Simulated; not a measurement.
# Electronic density of states of liquid Al at 1200 K

Liquid Al at 1200 K. The cell, 86 atoms, is a snapshot of molecular dynamics with a classical force field. Calculated with the PBE functional (a plane-wave cutoff of 420 eV and 2 × 2 × 2 k-points). The curves show what each shell contributes.

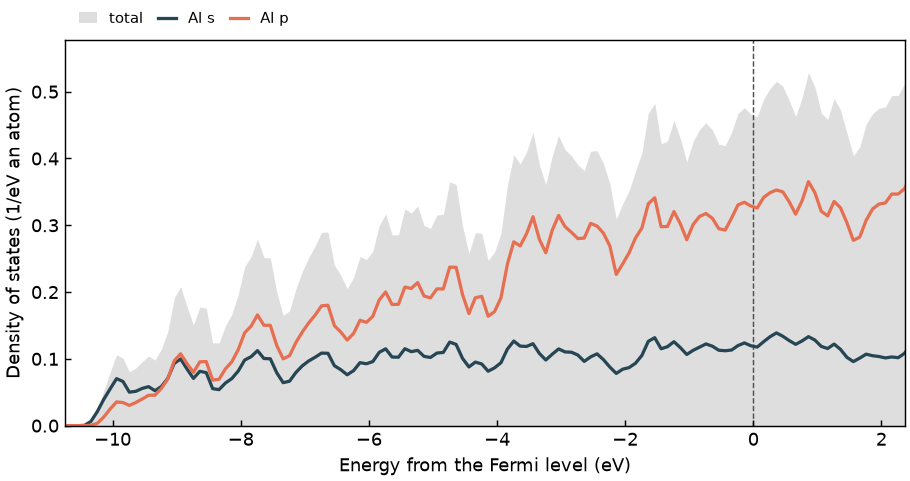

There is no gap: within half an eV of the Fermi level the cell has 0.47 states per eV and atom on average, mostly Al p (about 75 %), then Al s (25 %).

Measured cost: 2.1 min on 4 threads of Arm Neoverse V2, shared host (SCF and DOS, PBE, Al, 86 atoms, k-mesh 2×2×2, cutoff 420 eV).
